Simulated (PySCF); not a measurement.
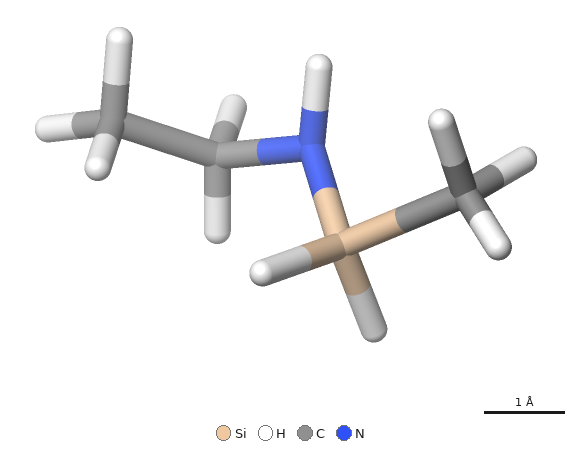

This is the input geometry for a relaxation of C₃H₁₁NSi. A stick model, seen at a tilt.

The start comes from GFN2-xTB. Its atoms were then displaced at random by about 0.03 Å.

These are results of PySCF, PBE0-D3(BJ)/def2-SVP geometry optimisation, gas phase, not measurements.

```xyz
16

Si    0.6985    1.0308    0.2715
H     0.3659    1.0671    1.7074
H     2.0286    1.0537    0.0214
C    -0.0394    2.6797   -0.4769
H     0.3330    3.5327   -0.0846
H    -1.2102    2.7587   -0.2468
H     0.0021    2.7060   -1.5440
N     0.0310   -0.1861   -0.6560
C     0.2967   -1.5664   -0.3116
C    -0.5872   -2.2086    0.7439
H    -0.9763   -0.1145   -0.9844
H     0.2179   -2.1590   -1.2753
H     1.2622   -1.5930   -0.0852
H    -0.5180   -1.6384    1.6628
H    -0.3125   -3.2697    0.8868
H    -1.6265   -2.1270    0.4373
```

Predict the outcome.

After 9 geometry steps the energy has fallen by 113.6 kJ/mol. The largest move after the best rigid fit is that of H14, 0.25 Å. Largest moves by element: H 0.25 Å, N 0.23 Å, Si 0.20 Å, C 0.12 Å. Among the contacts that change: Si1–H3 1.354 → 1.498 Å, C9–H13 0.992 → 1.104 Å, C4–H6 1.196 → 1.102 Å, C4–H5 1.010 → 1.101 Å. Among the angles between lasting bonds that change: H2–Si1–H3 113.7° → 106.2°, Si1–N8–C9 119.3° → 125.0°, C9–N8–H11 108.2° → 113.5°. The run took 59 s on 1 thread of Arm Neoverse V1 (shared host).

The structure at the end:

```xyz
16

Si    0.5416    1.1551    0.2838
H     0.2117    1.2476    1.7505
H     2.0283    0.9904    0.1987
C    -0.0326    2.7370   -0.5414
H     0.4487    3.6125   -0.0787
H    -1.1218    2.8639   -0.4356
H     0.2116    2.7309   -1.6144
N    -0.1676   -0.1916   -0.5471
C     0.2225   -1.5735   -0.3722
C    -0.5179   -2.3102    0.7364
H    -1.1152   -0.0799   -0.8930
H     0.0921   -2.1187   -1.3252
H     1.3072   -1.5983   -0.1678
H    -0.3588   -1.8210    1.7102
H    -0.1809   -3.3560    0.8183
H    -1.6031   -2.3222    0.5438
```

The end point in the same view:

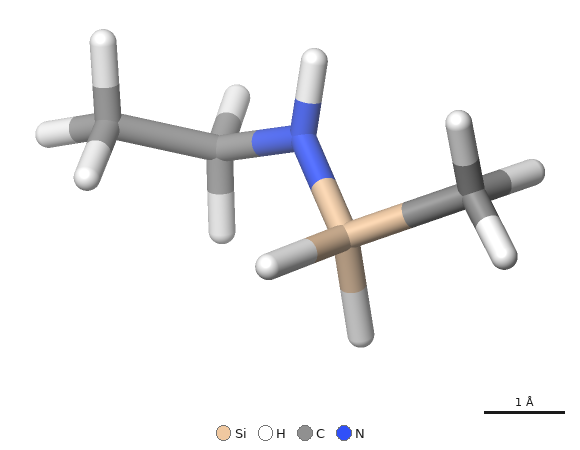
